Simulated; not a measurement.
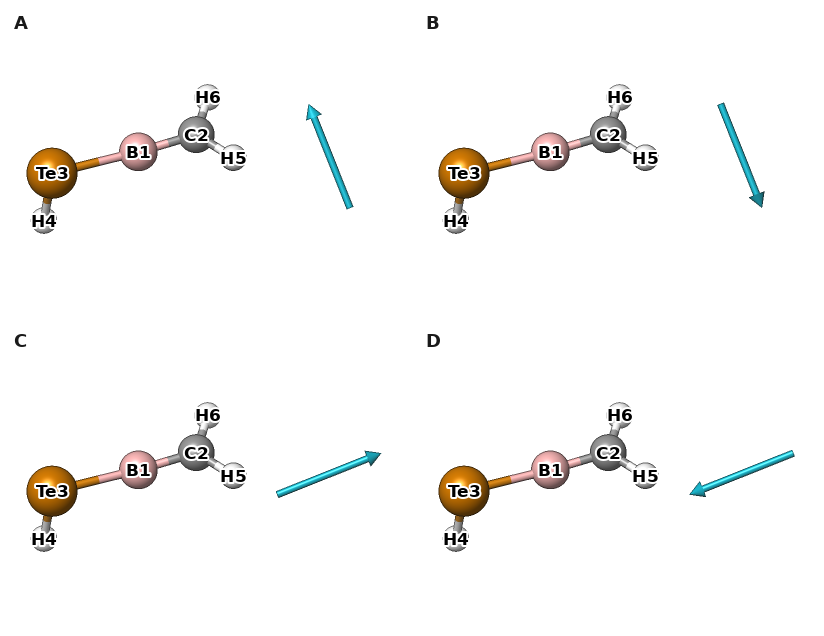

The same molecule four times, each with an arrow. The geometry was computed by an optimisation with PBE0-D4/def2-TZVP. No frequency run is at hand to confirm it as a minimum. Method: RKS PBE0-D4/def2-TZVP, core potentials on Te.

### Which arrow points along the dipole moment, from the negative to the positive end?

D. The dipole moment is 1.22 D; it points from the side of H5, H6 to the side of H4 (the outermost atoms at the two ends).

Cost: the PBE0-D4/def2-TZVP run behind this (6 atoms in its input) took 20 s (wall time) on 2 threads of Arm Neoverse V2. The host was shared with other jobs. The program was a development build.
